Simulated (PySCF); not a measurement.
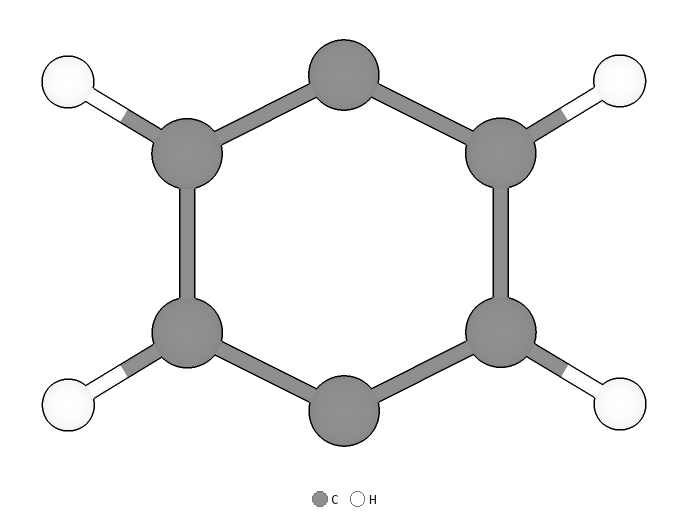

Simulated data, not a measurement (program: PySCF).

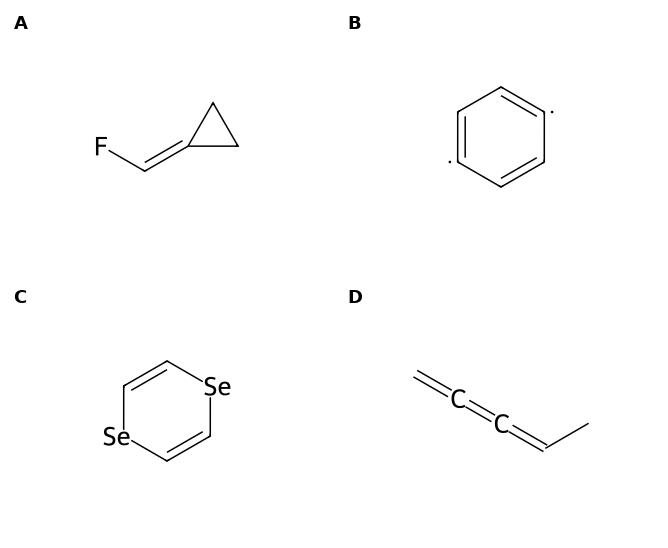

The first picture shows one of the molecules drawn in the second. Which?

Answer. B, `[c]1cc[c]cc1`.

Timing: 4 timed runs behind this (inputs of 10 to 11 atoms) took 11 to 42 s of wall time each, on one thread (processor not recorded).
